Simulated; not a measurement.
# SnPt seen along its three axes

SnPt in the orthorhombic space group Cmcm; a = 6.835 Å, b = 9.104 Å and c = 5.039 Å. This is the relaxed structure, by PBE.

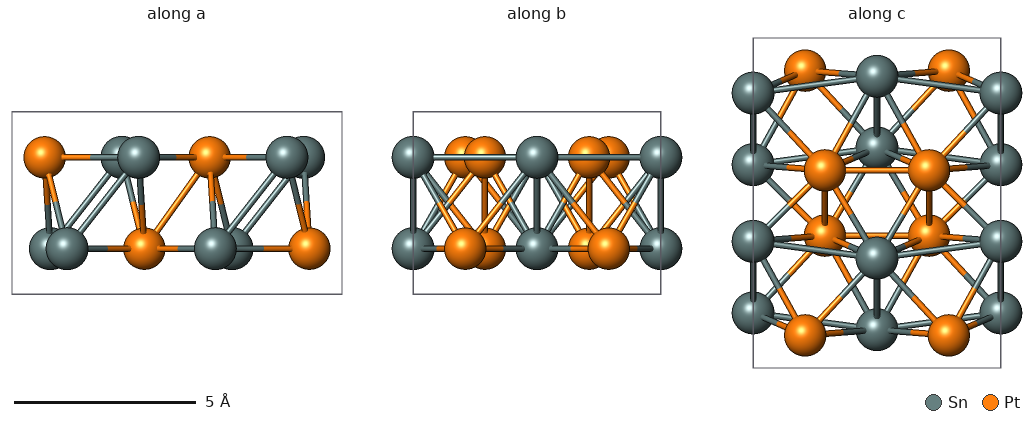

All three outlines are rectangles: b and c (9.10 by 5.04 Å) down a, a and c (6.83 by 5.04 Å) down b and a and b (6.83 by 9.10 Å) down c.

Atoms that lie behind one another merge in such a view: the 20 balls drawn show at 12 places down a, 14 places down b and 20 places down c.

This arrangement was built for the calculation; it isn't taken from a measured crystal.

Run time: 2.1 min on 4 threads of Intel Xeon Platinum 8259CL at 2.50GHz (Skylake/Cascade Lake), shared host (cell relaxation, PBE, SnPt, 8 atoms, k-mesh 8×6×6, cutoff 420 eV).
